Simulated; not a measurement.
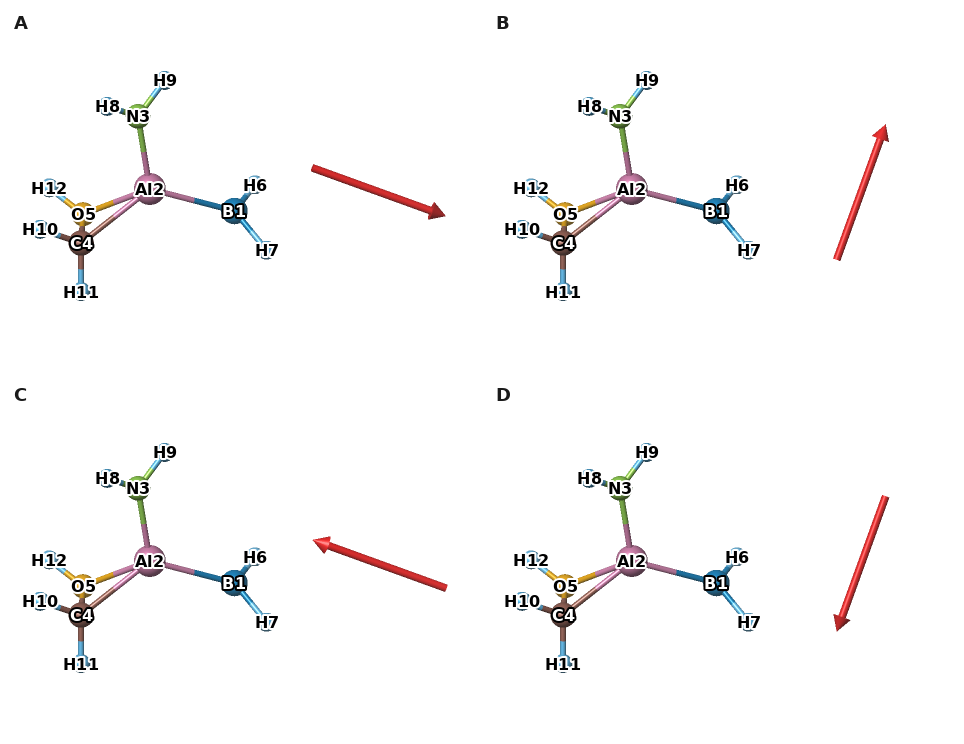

The same molecule four times, each with an arrow. The computed structure is the end point of a PBE0-D4/def2-TZVP optimisation. No frequency run is at hand to confirm it as a minimum. Method: RKS ωB97M-V/def2-TZVPP.

Question: Which arrow points along the dipole moment, from the negative to the positive end?

Answer: C. The dipole moment is 2.37 D; it points from the side of H7 to the side of H10 (the outermost atoms at the two ends).

The wB97M-V/def2-TZVPP single point behind this (12 atoms in its input) took 11 s of wall time on 4 threads of Arm Neoverse V1. The host was shared with other jobs. The program was a development build.
